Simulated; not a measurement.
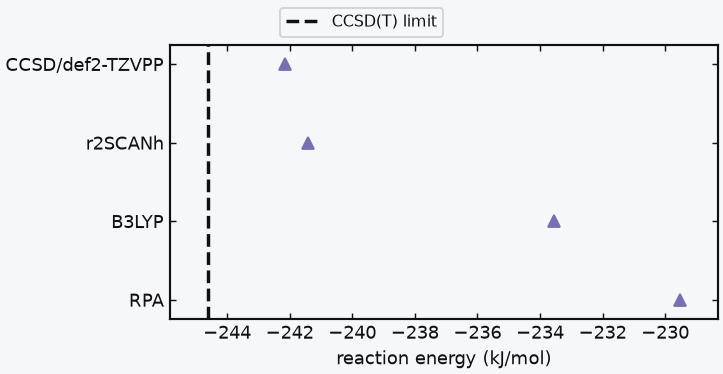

Electronic reaction energy of Si₂H₅OF (F[SiH2]O[SiH3]) + C₄H₉F (CCCCF) → Si₂H₄OF₂ (F[SiH](F)O[SiH3]) + C₄H₁₀ (CCCC) (SMILES in brackets) at several levels (functionals in def2-TZVPP unless a basis is named), isolated molecules at PBE0-D4 triple-zeta geometries, minima by their frequencies, no zero-point or thermal terms. The line is frozen-core CCSD(T) at the basis limit (MP2 extrapolated from triple and quadruple zeta, plus CCSD(T) less MP2 in a smaller set). RPA holds a correlation term that converges slowly with the basis, so part of the distance to the limit is basis error. The distance of CCSD/def2-TZVPP to the limit includes basis error.

Which level comes closest to the line (CCSD(T) limit), and which misses most?

Answer. Closest CCSD/def2-TZVPP (−242.2 kJ/mol), against −244.6 kJ/mol; farthest RPA (−229.5 kJ/mol).

What range do the values span, the line included?

Answer. From −244.6 kJ/mol (CCSD(T) limit) to −229.5 kJ/mol (RPA).

Known limits of this run: one conformer of each flexible molecule.
